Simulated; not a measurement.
The compound is PdS2 (1T sheet).

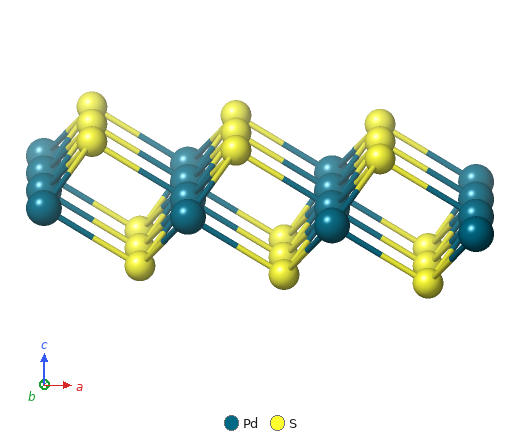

The structure (palladium blue, sulfur yellow). 3×3×1 cells are drawn. Some periodic images of atoms are drawn too.

The cell holds 3 atoms: 1 Pd and 2 S. Cell: a = 3.553 Å, b = 3.553 Å, c = 29.688 Å, α = 90.0°, β = 90.0°, γ = 120.0°. Vacuum lies along c.

```xyz
3
Lattice="0.0000 2.5121 2.5121 2.5121 -2.5121 0.0000 17.1403 17.1403 -17.1403" Properties=species:S:1:pos:R:3
Pd    5.4686    5.4686   -5.4686
S     7.8599    5.3478   -5.3478
S     5.5895    5.5895   -3.0774
```

The structure was relaxed with PBE. The structure was generated from a model, not taken from a measurement. The runs that relaxed it are not among those shown. The program's search for lower electronic states was switched off, so nothing shows that the state found is the lowest. PAW set soft_2, made with PBE.

A constrained-RPA run (non-magnetic PBE; Pd d + anion p, bands v9 to c2, 6×6×1 mesh, medium accuracy) builds 11 functions on bands 8.1 eV wide, with 18.0 electrons in the window. The bare on-site interaction is 17.7 eV and the bare J 0.67 eV.

Q: What U and J survive the screening?

On the Pd d shell, U = 7.89 eV (45 % of the bare value), U′ = 6.84 eV, J = 0.52 eV.

The parent state is non-magnetic and the interaction static (zero frequency); U depends on the window and the orbitals, so it belongs to this model alone. A window that holds the anion p bands defines a model with explicit ligands; its U belongs to that model and is not the U of DFT+U.

The run (SCF and constrained RPA, PBE, PdS2, 3 atoms, k-mesh 12×12×1, cutoff 420 eV, screening k-mesh 6×6×1) took 5.4 min on 8 threads of Arm Neoverse V2, shared host.

[Paths, hosts, dates, memory and timing lines, banners, echoed tables and standing remarks are left out of the program output.]

[Logs are printed without paths, hosts, clocks, repeated set-up lines and the standing remarks that a program may print on its own settings, such as how far it seeks lower states.]

[Runs of the session that timed out or met a known fault of the program may be left out.]

[Hosts, paths, dates, database ids (printed as entryN), source tags and the programs' standing remarks are cut or masked in the printed files.]
